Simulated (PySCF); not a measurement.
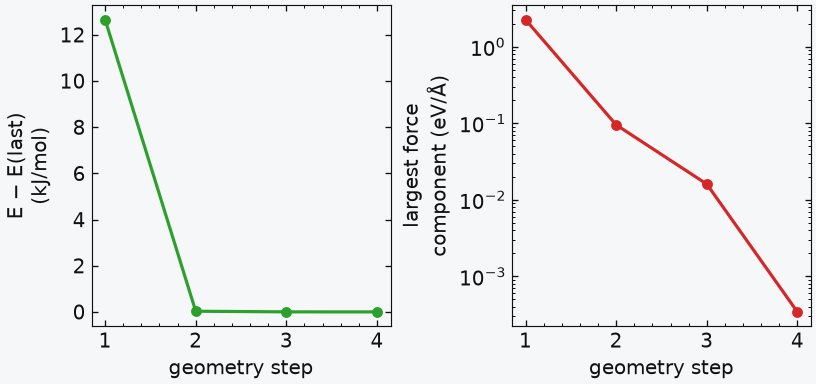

History of a geometry optimisation. The start has point group D∞h, which is kept. A held symmetry can leave a saddle point.

FeO2- molecule (charge −1), multiplicity 6; UKS-based PBE, Fe def2-SVPD, O def2-SVPD; non-relativistic Hamiltonian; density fitting in PySCF 2.14.0.

Q: How did the optimisation end?

A: The optimisation met its thresholds at geometry 4, counting the start as the first. The energy fell by about 13 kJ/mol from the first step to the last. The largest force component goes from about 2.3 eV/Å at the start to 3 × 10⁻⁴ eV/Å at the end.

Timing: the PySCF run behind this (3 atoms in its input) took 2.7 s (wall time) on 4 threads (processor not recorded).
